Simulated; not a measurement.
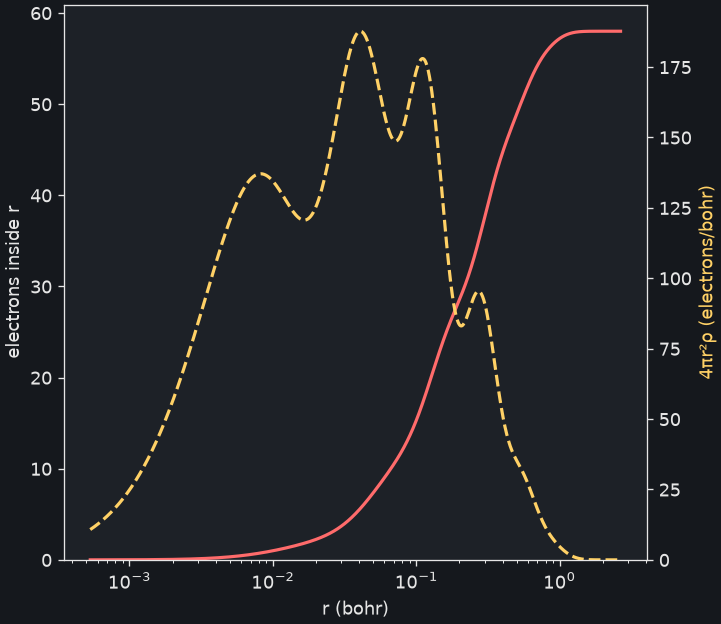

The plutonium ion Pu³⁶⁺ in the configuration [Xe] 4f1 5d1 6s2 (high spin). Method: scalar-relativistic Kohn-Sham, PBE, spin-polarised, spherical densities, finite nucleus; computed with the in-house radial solver.

```
Z 94
configuration [Xe] 4f1 5d1 6s2 6p0 7s0 5f0
relativity scalar-relativistic
functional pbe,pbe
spin polarised
nucleus finite rms 5.8948 fm
c 137.035999084
```

The plot shows the number of electrons inside radius r (solid) and the radial density 4πr²ρ (dashed).

**Describe it and give its main numbers.**

The count levels off at 58 electrons. Half of them lie within 0.205 bohr, 90 % within 0.607 bohr and 99 % within 1.05 bohr. The radial density has minima at 0.0165, 0.0720 and 0.205 bohr, where the count stands at 1.8, 10.8 and 29.0; these part the shells that the density resolves.

Time and hardware: the run behind this took 0.35 s on one thread (processor not recorded).
